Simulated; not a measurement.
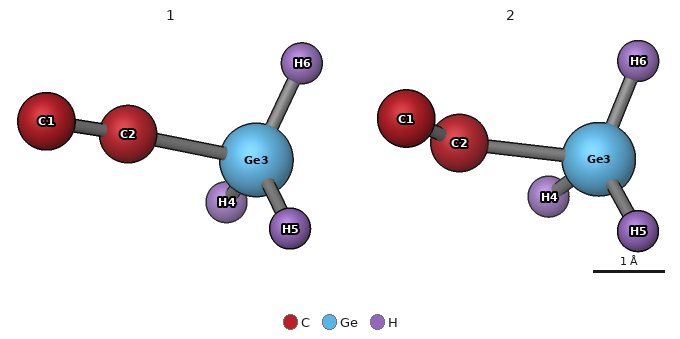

Two geometries of C2H3Ge (charge +1), drawn at one scale. One is the start of a relaxation, the other its converged end. Style: ball-and-stick. Shown at a tilt.

The calculation used RHF/def2-TZVP. Settings: no spin polarisation; force threshold 0.015 eV/Å; at most 40 steps.

### Which geometry has the lower energy?

Structure 1 is the relaxed one. The run was meant to prepare an end point of a later path (torsion) calculation, from a guessed geometry; whether the relaxed structure still is that end point isn't judged here. H4 moves most after the best rigid fit: 0.33 Å. Largest moves by element: H 0.33 Å, C 0.33 Å, Ge 0.13 Å. Near-neighbour distances that change, for instance: C1–C2 1.178 → 1.352 Å, Ge3–H5 1.504 → 1.525 Å, Ge3–H4 1.533 → 1.515 Å, C2–Ge3 2.061 → 2.077 Å. Bond angles that change, for instance: C1–C2–Ge3 146.3° → 176.1°, C2–Ge3–H4 78.8° → 102.5°, C2–Ge3–H5 105.4° → 94.2°. After 14 accepted moves (16 points after the start) the energy has fallen by 1.416 eV. The largest force component goes from 8.1 to 0.014 eV/Å. The line search rejected the trial steps at points 6, 12 of the run, counted from 0. The forces were under the threshold at step 8 (counted from 0), but the run went on from there.

The run behind this (6 atoms in its input) needed 51 s on 2 threads of AMD EPYC 7B13 (Zen 3), with a peak memory of 0.34 GiB. Launch command: `dft run input.yaml --threads 2 --pin off --max-ram 3072MiB --backend cpu --events-out ev --progress --plain --runs-dir out`. The host was shared with other jobs. The program was a development build.
